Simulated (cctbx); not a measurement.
# Structure factors of ScAs: free atoms against the crystal

ScAs, cubic, space group Fm3̄m (No. 225), a = 5.482 Å. Static structure factors of the conventional cell, from a PBE density from GPAW (a 450 eV cutoff and 7 × 7 × 7 k-points), are set against those of free spherical atoms at the same places. The cell and the atoms were relaxed with PBE first.

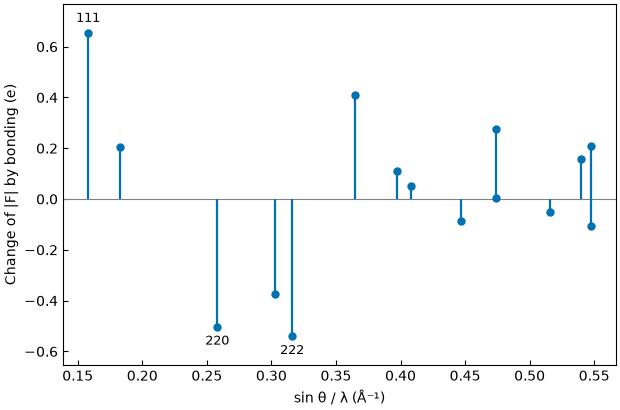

Among the reflections shown the largest change is on 111: |F| goes from 46.39 to 47.05 e, a change of +1.4 %.

| reflection | d (Å) | free atoms (e) | crystal (e) | change (e) |
| --- | --- | --- | --- | --- |
| 111 | 3.165 | 46.39 | 47.05 | 0.653 |
| 200 | 2.741 | 170.28 | 170.48 | 0.206 |
| 220 | 1.938 | 150.35 | 149.85 | −0.503 |
| 311 | 1.653 | 40.97 | 40.59 | −0.372 |
| 222 | 1.582 | 136.85 | 136.31 | −0.540 |
| 400 | 1.370 | 126.51 | 126.92 | 0.408 |
| 331 | 1.258 | 37.77 | 37.88 | 0.110 |
| 420 | 1.226 | 118.16 | 118.21 | 0.053 |

Values given without a source come from calculations.

Wall times in the study that this comes from, which may hold more runs than are used here (ScAs), on shared hosts:

| program | run | level | atoms | k-mesh | cutoff | hardware | wall time |
| --- | --- | --- | --- | --- | --- | --- | --- |
| GPAW | SCF and density | PBE | 2 | 7×7×7 | 450 eV | 4 MPI ranks of Arm Neoverse V1 | 6.5 s |
| cctbx | structure factors | – | – | – | – | 1 thread of Arm Neoverse V1 | 0.38 s |

Each time is that of one step. Some steps read the files of earlier runs, which need not all be listed here.
